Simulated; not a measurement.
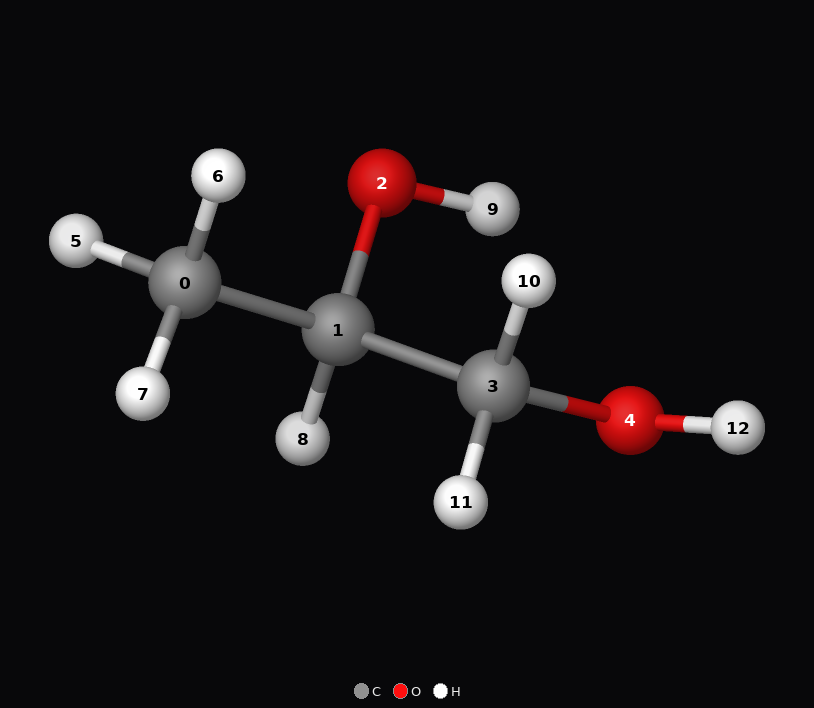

The picture shows the input geometry. Atoms are numbered from 0, in the order of the input.

The calculation was set up as follows.

```yaml
crystal:
  periodic: [false, false, false]
  atoms:
    - {symbol: C, position_ang: [-1.434713, 0.477257, 0.610102]}
    - {symbol: C, position_ang: [-0.119404, 0.519520, -0.128375]}
    - {symbol: O, position_ang: [0.783053, 1.303946, 0.621607]}
    - {symbol: C, position_ang: [0.455622, -0.863921, -0.341178]}
    - {symbol: O, position_ang: [1.703223, -0.697602, -0.993087]}
    - {symbol: H, position_ang: [-1.812777, 1.489760, 0.757301]}
    - {symbol: H, position_ang: [-1.305635, 0.016922, 1.592665]}
    - {symbol: H, position_ang: [-2.180038, -0.090792, 0.048928]}
    - {symbol: H, position_ang: [-0.270023, 0.973109, -1.120966]}
    - {symbol: H, position_ang: [1.650447, 1.170864, 0.223022]}
    - {symbol: H, position_ang: [0.583941, -1.349715, 0.635102]}
    - {symbol: H, position_ang: [-0.231316, -1.466968, -0.949441]}
    - {symbol: H, position_ang: [2.198220, -1.517180, -0.940979]}
basis:
  gaussian: {orbitals: "6-31G*"}
hamiltonian: {xc: {name: BLYP}, dispersion: d4}
md: {timestep: 1 fs, n_steps: 30, ensemble: nvt_nose_hoover, temperature: 500, initial_velocities: maxwell_boltzmann, seed: 549}
```

Command:

```sh
dft run in.yaml --threads 4 --pin off --events-out ev --progress --plain --max-ram 10444MiB
```

Output (its end):

```
mean field -7331.60858294 eV, -269.4316458801 hartree, gradient 3.2e-5 eV, S^2 0.000000; 1 other end points of the search recorded, 0 dependent functions left out
the calculation of the forces begins
reference -7331.60884406 eV, -269.4316554763 hartree; 21, 21 occupied and 70, 70 virtual orbitals, 1131 factors
md step    30: t =    30.00 fs  T =   195.0 K  F+E_penalty+E_count = -7332.07647275 eV  E_kin = 0.277329 eV  conserved = -7331.81255986 eV  (29 SCF iters, 3 dispersion substeps)
Total energy: -7332.07673387 eV, -269.4488501097 hartree
Atom 0 at    -1.513328     0.547964     0.553957 Å, force    -0.305638    -2.819055     0.579650 eV/Å
Atom 1 at    -0.097681     0.501079    -0.083768 Å, force    -1.131463     0.205275    -0.894505 eV/Å
Atom 2 at     0.785718     1.301790     0.683971 Å, force    -0.752866     0.569957     0.981947 eV/Å
Atom 3 at     0.539445    -0.874715    -0.254309 Å, force    -1.206780    -2.782442    -0.238253 eV/Å
Atom 4 at     1.666257    -0.755389    -1.146084 Å, force     1.636654    -0.143654     0.986763 eV/Å
Atom 5 at    -1.809017     1.506803     0.906080 Å, force    -0.100681     1.453634    -0.066732 eV/Å
Atom 6 at    -1.585287    -0.090001     1.514421 Å, force     0.291951     0.456752    -1.148096 eV/Å
Atom 7 at    -2.309748     0.137622    -0.154688 Å, force     0.893141     0.462692     0.611490 eV/Å
Atom 8 at    -0.214867     0.926437    -1.136233 Å, force     0.202902    -0.268393     0.663681 eV/Å
Atom 9 at     1.620191     1.284811     0.215260 Å, force     1.048637    -0.016640    -0.631695 eV/Å
Atom 10 at     0.789920    -1.404090     0.695856 Å, force     0.368626     0.954212     0.200060 eV/Å
Atom 11 at    -0.140798    -1.740189    -0.654917 Å, force     0.348186     1.689635    -0.170760 eV/Å
Atom 12 at     2.505942    -0.938141    -0.599239 Å, force    -1.292668     0.238025    -0.873550 eV/Å
Dipole moment:     0.164217    -0.207666     0.076630 e Å
```

The calculation finished and met its thresholds.

Timing: the calculation behind this (13 atoms in its input) took 28 s of wall time on 4 threads of Arm Neoverse V2. The host was shared with other jobs. The program was a development build.
